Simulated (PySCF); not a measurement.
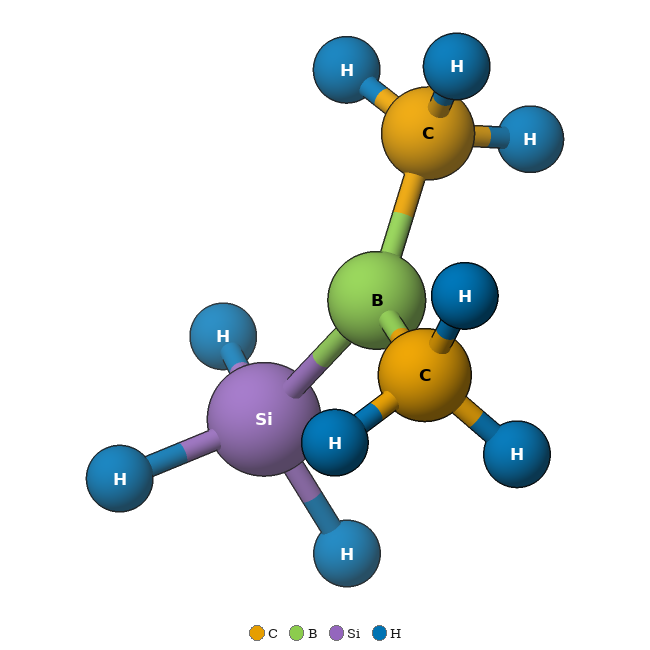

The computed structure is the end point of a GFN2-xTB optimisation. No frequency run is at hand to confirm it as a minimum. Properties computed with B3LYP/def2-SVPD, gas phase (PySCF 2.14.0). Excitations: vertical, linear response.

**What is the HOMO–LUMO gap?**

6.00 eV.

**Estimate the dipole moment.**

1.33 D.

**What is the brightest of the 8 lowest singlets?**

6.73 eV.

**Estimate the lowest vertical singlet excitation.**

4.71 eV.

The geometry is semi-empirical. Around B, Si such bond lengths and angles can be off by a tenth of an ångström or more and by several degrees, and values that hang on the shape move with them.

Run time: the TDDFT B3LYP/def2-SVPD run behind this (13 atoms in its input) took 28 s of wall time on one thread of Arm Neoverse V1, with a peak memory of 0.65 GiB. The host was shared, so the time is rough.
